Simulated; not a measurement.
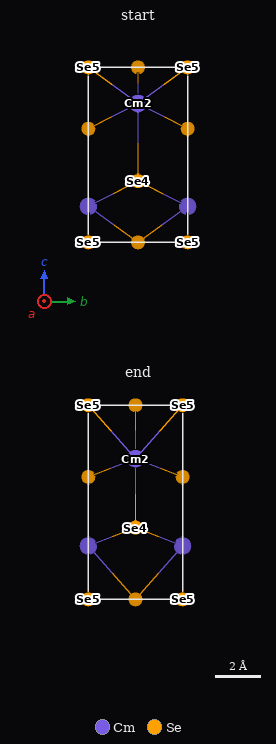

The structure of solid CmSe$_{2}$ (built on the UAs2 type) (coarse preliminary run) before (top) and after (bottom) a relaxation, at one scale.

The picture is a ball-and-stick view of the cell of the calculation, seen along the a axis.

Computed with DFT PBE+U, scalar-relativistic, plane waves, PAW.

Input file:
```yaml
crystal:
  lattice:
    - [4.4142146323, 0.0, 0.0]
    - [0.0, 4.4142146323, 0.0]
    - [0.0, 0.0, 7.782335578]
  atoms:
    - { symbol: Cm, position: [0.5, 0.0, 0.2058], spin: 7.27 }
    - { symbol: Cm, position: [0.0, 0.5, 0.7942], spin: 7.27 }
    - { symbol: Se, position: [0.5, 0.0, 0.6497] }
    - { symbol: Se, position: [0.0, 0.5, 0.3503] }
    - { symbol: Se, position: [0.0, 0.0, 0.0] }
    - { symbol: Se, position: [0.5, 0.5, 0.0] }
basis:
  ecutwfc: 420
  ecutrho_ratio: 4
kpoints:
  mp_grid: { grid: [4, 4, 4] }
hamiltonian:
  xc: pbe
  hubbard: { sites: [{ species: Cm, l: f, u_eff: 2.0 }] }
scf:
  occupations: { method: gaussian, width: 0.05 }
  lower_state_search: "off"
output:
  forces: true
  stress: true
  eigenvalues: true
  populations: true
magnetization:
  spin_polarized: true
relax:
  f_tol: 0.04
  max_steps: 40
  cell: { stress_tol: 0.4, fix: [volume] }
checkpoint:
  read: start.run
  write: ck
  compress: false
  write_wavefunctions: false
  write_every: 100000
```

Launched with:
```bash
dft run input.yaml --threads 4 --pin off --max-ram 8192MiB --backend cpu --events-out ev --progress --plain --runs-dir out
```

Describe what moved and what it gained.

Answer. The energy falls by 478 meV per atom in 6 accepted moves (7 points after the start). The largest force component goes from 3.9 to 0.015 eV/Å. Pressure: 6.45 GPa at the start and −2.78 GPa at the end. The SCF was repeated once at an unchanged geometry on a basis and grid sized afresh for the cell, which shifted the energy by 0.8 meV per atom at most. The largest moves relative to the cell, 0.60 Å, are those of Cm1 and Cm2. Cm2 goes along −c. Largest moves by element: Cm 0.60 Å, Se 0.17 Å. The drawn cell changes at constant volume: a = b 4.414 → 4.190 Å (−5.1 %), c 7.782 → 8.636 Å (+11.0 %). Near-neighbour distances that change, for instance: Cm1–Se5 2.727 → 3.168 Å, Cm1–Se3 3.455 → 3.069 Å, Cm1–Se4 3.318 → 3.073 Å. Among the angles between lasting bonds that change: Cm1–Se5–Cm1 108.1° → 82.8°, Cm1–Se5–Cm2 110.2° → 124.2°, Cm2–Se3–Cm2 140.4° → 149.2°. The space group stays P4/nmm (No. 129). The run may lie on a higher electronic state than the lowest, so the end point isn't shown to be the ground-state structure. Cost: 68 s on 4 threads of Arm Neoverse V2, with other jobs on the host, peak memory 0.82 GiB.
